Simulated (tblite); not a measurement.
# GFN1-xTB run of C3H7Al (SMILES C[CH]1[CH2][AlH]1)

What is the electrostatic solvation energy at fixed shape (ddCPCM, ε = 37.5) of C3H7Al at GFN1-xTB? Input form: a Python script.

Program for the calculation: tblite 0.8.0.

5 further runs of the same task are left out: 5 set aside as unsound or not needed.

## (1) The structure to begin with

C3H7Al: 11 atoms, total charge 0, spin state singlet. SMILES: `C[CH]1[CH2][AlH]1`. Geometry: a GFN2-xTB relaxation, a rough one for these elements and not checked as a minimum.

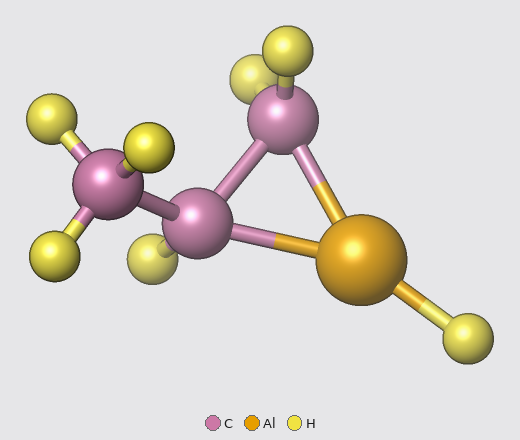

The structure, seen from a chosen angle (carbon pink, aluminium amber, hydrogen yellow).

## (2) A calculation of the kind “dissociation” at GFN1-xTB

Contents of xtb_job.py:

```python
import json
import numpy as np
from tblite.interface import Calculator

symbols = ["C", "C", "C", "Al", "H", "H", "H", "H", "H", "H", "H"]
numbers = np.array([6, 6, 6, 13, 1, 1, 1, 1, 1, 1, 1])
positions = np.array([  # bohr
    [-1.482131, 2.385401, 0.072622],
    [-0.282514, -0.012378, -0.955823],
    [2.196901, -1.017769, 0.677788],
    [-0.222874, -3.620583, -0.201690],
    [-3.087567, 2.947954, -1.084911],
    [-2.143554, 2.108594, 2.001503],
    [-0.122171, 3.936281, 0.072622],
    [0.363262, 0.357026, -2.896119],
    [2.050636, -0.341417, 2.624735],
    [4.014477, -0.385466, -0.059999],
    [-1.284466, -6.357643, -0.250748],
])

def run(atoms, charge, uhf):
    tb = Calculator("GFN1-xTB", numbers[atoms], positions[atoms], charge=charge, uhf=uhf)
    tb.set("verbosity", 0)
    return tb.singlepoint()

res = run(list(range(len(numbers))), 0, 0)
a, b = [1, 2, 3, 7, 8, 9, 10], [0, 4, 5, 6]  # atoms on either side of the bond
channels = [[0, 1, 0, 1], [1, 0, -1, 0], [-1, 0, 1, 0]]  # charge and unpaired electrons of a, then of b
print(f"whole molecule: E = {res.get('energy'):.8f} Eh")
print("fragment a:", " ".join(symbols[i] for i in a), "  fragment b:", " ".join(symbols[i] for i in b))
de = []
for qa, na, qb, nb in channels:
    ea, eb = run(a, qa, na).get("energy"), run(b, qb, nb).get("energy")
    de.append(float(ea + eb - res.get("energy")))
    print(f"a({qa:+d}, {na}) + b({qb:+d}, {nb}): E(a) = {ea:.6f}, E(b) = {eb:.6f} Eh, snapping energy {de[-1] * 27.211386:.3f} eV")
out = {k: np.asarray(res.get(k)).tolist() for k in ("energy", "gradient", "charges", "dipole", "orbital-energies", "orbital-occupations")}
out.update(symbols=symbols, positions=(positions * 0.529177210903).tolist(), snap=de)
json.dump(out, open("results.json", "w"))
```

The run is started by

```console
python xtb_job.py
```

The log of the run:

```text
whole molecule: E = -11.28068167 Eh
fragment a: C C Al H H H H   fragment b: C H H H
a(+0, 1) + b(+0, 1): E(a) = -7.475583, E(b) = -3.622276 Eh, snapping energy 4.975 eV
a(+1, 0) + b(-1, 0): E(a) = -7.024002, E(b) = -3.823905 Eh, snapping energy 11.776 eV
a(-1, 0) + b(+1, 0): E(a) = -7.675198, E(b) = -3.037236 Eh, snapping energy 15.463 eV
```

It took 0.47 s on 1 thread of Intel Xeon at 2.50GHz (Skylake/Cascade Lake), shared host.

## (3) A calculation of the kind “dissociation” at GFN1-xTB (ddCPCM ε = 37.5)

Contents of xtb_job.py:

```python
"""GFN1-xTB bond snapping energies"""
import json
import numpy as np
from tblite.interface import Calculator

symbols = ["C", "C", "C", "Al", "H", "H", "H", "H", "H", "H", "H"]
numbers = np.array([6, 6, 6, 13, 1, 1, 1, 1, 1, 1, 1])
positions = np.array([  # bohr
    [-1.482131, 2.385401, 0.072622],
    [-0.282514, -0.012378, -0.955823],
    [2.196901, -1.017769, 0.677788],
    [-0.222874, -3.620583, -0.201690],
    [-3.087567, 2.947954, -1.084911],
    [-2.143554, 2.108594, 2.001503],
    [-0.122171, 3.936281, 0.072622],
    [0.363262, 0.357026, -2.896119],
    [2.050636, -0.341417, 2.624735],
    [4.014477, -0.385466, -0.059999],
    [-1.284466, -6.357643, -0.250748],
])

def run(atoms, charge, uhf):
    xtb = Calculator("GFN1-xTB", numbers[atoms], positions[atoms], charge=charge, uhf=uhf)
    xtb.set("verbosity", 0)
    xtb.add("ddX-solvation", 37.5, "cpcm")
    return xtb.singlepoint()

sp = run(list(range(len(numbers))), 0, 0)
a, b = [0, 1, 2, 3, 4, 5, 6, 7, 8, 10], [9]  # atoms on either side of the bond
channels = [[0, 1, 0, 1], [1, 0, -1, 0]]  # charge and unpaired electrons of a, then of b
print(f"whole molecule: E = {sp.get('energy'):.8f} Eh")
print("fragment a:", " ".join(symbols[i] for i in a), "  fragment b:", " ".join(symbols[i] for i in b))
de = []
for qa, na, qb, nb in channels:
    ea, eb = run(a, qa, na).get("energy"), run(b, qb, nb).get("energy")
    de.append(float(ea + eb - sp.get("energy")))
    print(f"a({qa:+d}, {na}) + b({qb:+d}, {nb}): E(a) = {ea:.6f}, E(b) = {eb:.6f} Eh, snapping energy {de[-1] * 2625.4996:.3f} kJ/mol")
out = {k: np.asarray(sp.get(k)).tolist() for k in ("energy", "gradient", "charges", "dipole", "orbital-energies", "orbital-occupations")}
out.update(symbols=symbols, positions=(positions * 0.529177210903).tolist(), snap=de)
json.dump(out, open("results.json", "w"))
```

The run is started by

```console
python xtb_job.py
```

The log of the run:

```text
whole molecule: E = -11.28304409 Eh
fragment a: C C C Al H H H H H H   fragment b: H
a(+0, 1) + b(+0, 1): E(a) = -10.679311, E(b) = -0.401429 Eh, snapping energy 531.148 kJ/mol
a(+1, 0) + b(-1, 0): E(a) = -10.328025, E(b) = -0.765912 Eh, snapping energy 496.502 kJ/mol
```

Run time: 1.6 s. Hardware: 1 thread of Intel Xeon at 2.50GHz (Skylake/Cascade Lake), shared host.

## (4) Results

Level: GFN1-xTB.

| quantity | value |
| --- | --- |
| gas phase: total energy | -11.28068 Eh |
| gas phase: dipole moment | 1.69 D |
| gas phase: HOMO energy | -9.65 eV |
| gas phase: LUMO energy | -6.76 eV |
| gas phase: HOMO–LUMO gap | 2.89 eV |
| gas phase: largest force on an atom | 0.558 eV/Å |
| ddCPCM, ε = 37.5: total energy | -11.28304 Eh |
| ddCPCM, ε = 37.5: dipole moment | 2.27 D |
| ddCPCM, ε = 37.5: HOMO energy | -9.65 eV |
| ddCPCM, ε = 37.5: LUMO energy | -6.65 eV |
| ddCPCM, ε = 37.5: HOMO–LUMO gap | 2.99 eV |
| ddCPCM, ε = 37.5: largest force on an atom | 0.551 eV/Å |
| energy change from gas to solvent at fixed shape | -0.064 eV |

**Reading.** The solvent model (ddCPCM, ε = 37.5) lowers the energy by 0.06 eV (−6.2 kJ/mol) at the same shape. It holds the electrostatic part alone, without cavity or dispersion terms. The largest force (ddCPCM, ε = 37.5) is 0.55 eV/Å: the shape isn't a stationary point for this species at this level. The largest force (gas phase) is 0.56 eV/Å: the shape isn't a stationary point for this species at this level. Mulliken charges (gas phase) run from -0.21 on C3 to +0.37 on Al4. Mulliken charges (ddCPCM, ε = 37.5) run from -0.22 on C3 to +0.42 on Al4.
